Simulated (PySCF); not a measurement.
# CH₁₂N₂Si₄: what the fields show

```xyz
19

N     2.8452   -0.2163   -1.0403
Si    1.6518   -0.5286    0.1738
C    -0.0011   -0.6156   -0.7976
N    -1.1484   -0.1290   -0.0343
Si   -2.6375   -0.9557   -0.3378
Si   -1.0323    1.4233    0.7645
Si    1.1729    1.3352    1.4495
H     2.8489   -0.7758   -1.8795
H     3.7939   -0.0472   -0.7483
H     1.8394   -1.8303    0.8553
H     0.0955   -0.0387   -1.7268
H    -0.2035   -1.6441   -1.1037
H    -2.3722   -2.3871   -0.1530
H    -3.6040   -0.4596    0.6323
H    -3.1202   -0.7342   -1.7082
H    -1.3756    2.5043   -0.1818
H    -2.0964    1.4099    1.7711
H     1.3652    1.1605    2.8985
H     1.9685    2.5384    1.1588
```

Geometry: GFN2-xTB.

All numbers below come from PBE0/pcSseg-1, SCF density, gas phase, non-relativistic (PySCF).

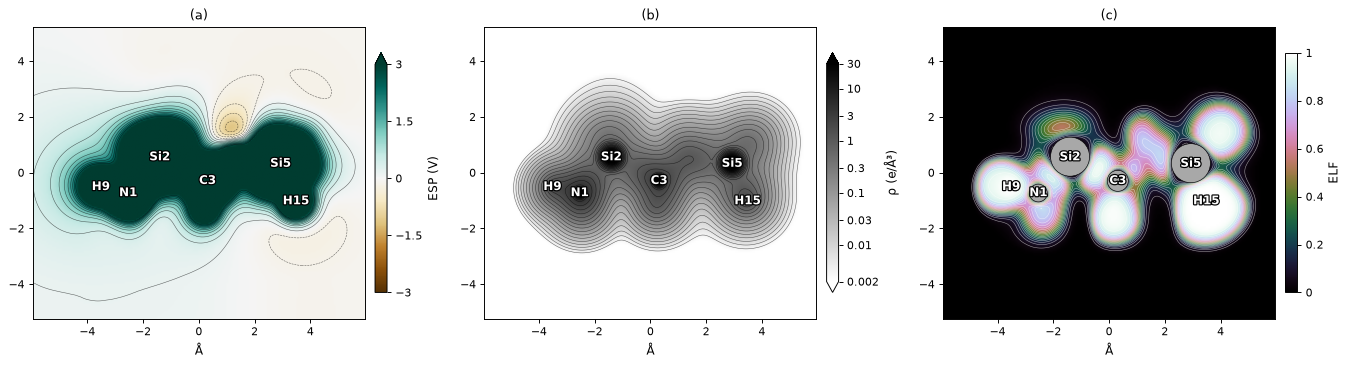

Figure 1. (a) electrostatic potential; (b) electron density; (c) ELF on the plane of atoms N1, Si2 and C3. Grey discs cover the atomic cores in the ELF map.

Describe what can be read from this map.

Answer.
- The section cuts through N, Si, C and H sites.
- Si–N (1.73 Å): ρ is about 1.1 e/Å³ halfway; the ELF peaks at about 0.90 between the atoms (a shared but strongly polarised pair).
- C–Si (1.92 Å): ρ is about 0.91 e/Å³ halfway; the ELF peaks at about 0.95 between the atoms, as expected for a covalent bond.
- N–H (1.01 Å): ρ is about 2.8 e/Å³ halfway; the ELF climbs to about 1 towards the hydrogen, as it does in any bond to H; a covalent bond by its length.
- Si–H (1.47 Å): ρ is about 0.8 e/Å³ halfway; the ELF climbs to about 1 towards the hydrogen.
- In this plane, outside the dense part of the molecule, the potential is most negative (−1.1 V) near N4, which lies off the plane.

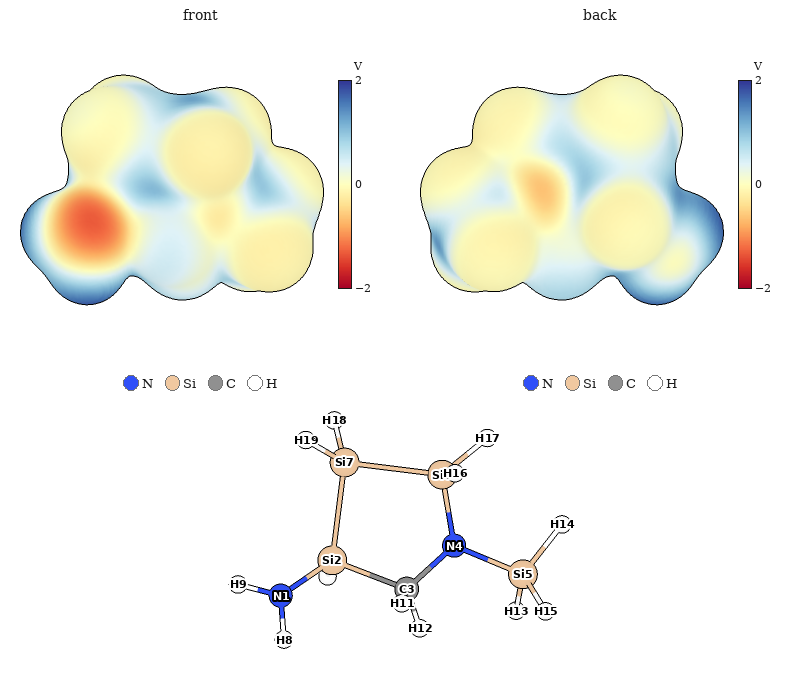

Figure 2. The electrostatic potential painted on the density surface at 0.002 e/bohr³, seen from the front and from behind; red is negative and blue positive. The bare structure is drawn below in the same view.

Describe the electrostatic potential map.

Answer. The most negative region (about −1.2 V) lies over N1, the most positive (about +1.7 V) over H8 and H9. N1 is a likely acceptor of a hydrogen bond.

Cost: the PBE0/pcSseg-1 NMR shielding run behind this (19 atoms in its input) took 38 s (wall time) on one thread of Intel Xeon 6975P-C, with a peak memory of 0.92 GiB. The host was shared, so the time is rough.
